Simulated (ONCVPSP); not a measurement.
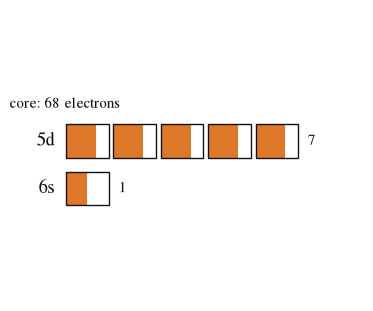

**Figure 1.** The valence shells of the reference configuration: a box for each of the 2l + 1 orbitals, shaded by the share of the shell that is filled, with the electron count at the right.

**Ir: pseudopotential generation**

Iridium (Ir, Z = 77), core [Xe] 4f14, reference valence 5d7 6s1 (an ion of charge +1), valence charge 9. Level asked for: ONCV potential, LDA (Perdew-Wang 92), non-relativistic, made with ONCVPSP 4.0.1.

**What the run reported**

```
quantity                      value
 outcome        ended with an error
hardware  1 CPU thread, shared host
```

**What went wrong**

The generator stopped with the message “ERROR pspot: first pseudo wave function has node, program will stop”. In words: the optimised pseudo-wave of the first projector has a node, so the radial equation cannot be inverted for a potential. The 6s radius (1.150 bohr) lies inside the outermost all-electron node (1.289 bohr). It was at work on the s channel when it stopped.

**Input file**
```
# ATOM AND REFERENCE CONFIGURATION
# atsym  z   nc   nv     iexc    psfile
  Ir 77.00   12    2  -001012      upf
#
#   n    l    f
    1    0    2.00
    2    0    2.00
    2    1    6.00
    3    0    2.00
    3    1    6.00
    3    2   10.00
    4    0    2.00
    4    1    6.00
    4    2   10.00
    4    3   14.00
    5    0    2.00
    5    1    6.00
    5    2    7.00
    6    0    1.00
#
# PSEUDOPOTENTIAL AND OPTIMIZATION
# lmax
    2
#
#   l,   rc,      ep,       ncon, nbas, qcut
    0    1.15    0.00    4    9    7.10
    1    1.60    0.46    4    7    6.20
    2    1.65    0.00    4    8    5.30
#
# LOCAL POTENTIAL
# lloc, lpopt,  rc(5),   dvloc0
    4    5    0.70    4.00
#
# VANDERBILT-KLEINMAN-BYLANDER PROJECTORs
# l, nproj, debl
    0    2    2.40
    1    2    3.10
    2    2    1.90
#
# MODEL CORE CHARGE
# icmod, fcfact, rcfact
    3    5.50    1.15
#
# LOG DERIVATIVE ANALYSIS
# epsh1, epsh2, depsh
   -2.00    5.00    0.02
#
# OUTPUT GRID
# rlmax, drl
    6.00    0.01
#
# TEST CONFIGURATIONS
# ncnf
    4
# nvcnf
#   n    l    f
    2
    5    2    7.00
    6    0    2.00
#
    2
    5    2    7.00
    6    0    0.00
#
    2
    5    2    6.00
    6    0    0.00
#
    2
    5    2    5.00
    6    0    0.00
#
```

The log's header says scalar-relativistic, as this program prints it for non-relativistic runs too.

Run as:
```bash
oncvpspnr.x < Ir.dat > Ir.out
```

**Output (extracts)**
```
ONCVPSP  (Optimized Norm-Conservinng Vanderbilt PSeudopotential)
scalar-relativistic version 4.0.1

#   n    l    f        energy (Ha)
    1    0    2.00    -2.5440457E+03
    2    0    2.00    -4.2244481E+02
    2    1    6.00    -4.0581264E+02
    3    0    2.00    -9.8208954E+01
    3    1    6.00    -9.0394376E+01
    3    2   10.00    -7.5770853E+01
    4    0    2.00    -2.0580270E+01
    4    1    6.00    -1.7252565E+01
    4    2   10.00    -1.1142533E+01
    4    3   14.00    -3.0242710E+00
    5    0    2.00    -3.1956253E+00
    5    1    6.00    -2.1700020E+00
    5    2    7.00    -6.1758137E-01
    6    0    1.00    -4.3716675E-01

Reference configufation results
  iterations    24
  all-electron total energy (Ha)   -1.68013242D+04

Begin loop to  construct optimized pseudo wave functions
and semi-local pseudopoentials for all angular momenta

   Wellstate for l =  0  n =  7
     eigenvalue =   1.9628
     asymptotic potential =   2.4628
     half-point radius =  2.5849

Calculating optimized projector #   1

 for l=   0

    Fraction of norm inside rc  0.045949
    Optimizing pswf for qcut=   7.10 a_B^-1,  ecut=  25.22 Ha
    Residual kinetic energy error=  5.91D-04 Ha
 ERROR pspot:  first pseudo wave function has node,          program will stop
 ERROR pspot: try changing psp parameters for this l
```

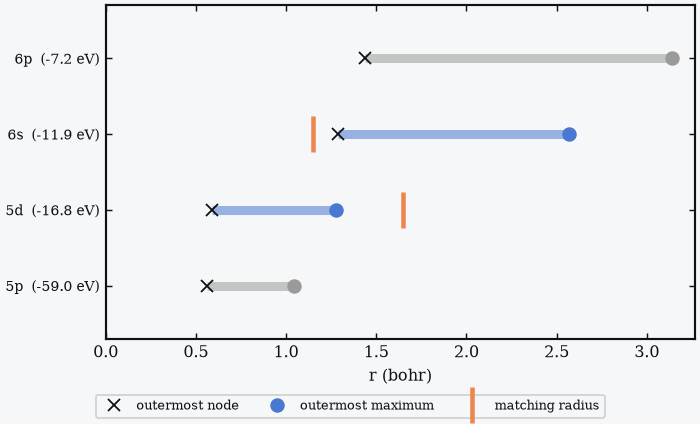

**Figure 2.** Outer shells of the all-electron reference atom: each bar runs from the outermost node (or the nucleus) to the outermost maximum of u(r); the tick is the radius chosen for the pseudo-wave. Shells without a tick have no pseudo-wave of their own. Levels, nodes and maxima are from ld1.x, non-relativistic.

- Radii against the shells: 5d: 1.65 bohr, outside the maximum; 6s: 1.15 bohr, inside the outermost node.

Run time: the ONCVPSP run behind this lasted 0.35 s of wall time on one thread (processor not recorded).
